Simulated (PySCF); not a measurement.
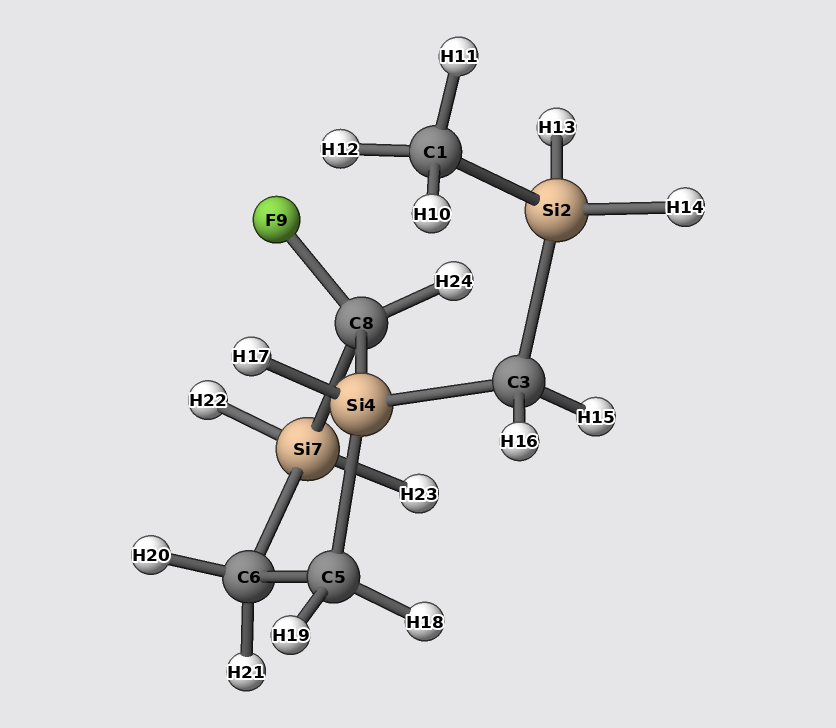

The questions are on Hirshfeld charges. The geometry was computed by an optimisation with GFN2-xTB. No frequency run is at hand to confirm it as a minimum. Level of theory: PBE0/pcSseg-1, gas phase (PySCF 2.14.0).

Give the Hirshfeld charges atom by atom.

```tsv
atom	value (e)
C1	−0.21
Si2	0.35
C3	−0.25
Si4	0.36
C5	−0.16
C6	−0.16
Si7	0.33
C8	−0.12
F9	−0.14
H10	0.04
H11	0.04
H12	0.04
H13	−0.08
H14	−0.09
H15	0.04
H16	0.04
H17	−0.07
H18	0.04
H19	0.04
H20	0.04
H21	0.04
H22	−0.07
H23	−0.08
H24	0.03
```

The geometry is semi-empirical. Around Si such bond lengths and angles can be off by a tenth of an ångström or more and by several degrees, and values that hang on the shape move with them.

Time and hardware: the PBE0/pcSseg-1 NMR shielding run behind this (24 atoms in its input) took 1.9 min of wall time on one thread of Arm Neoverse N1, with a peak memory of 1.2 GiB. The host was shared, so the time is rough.
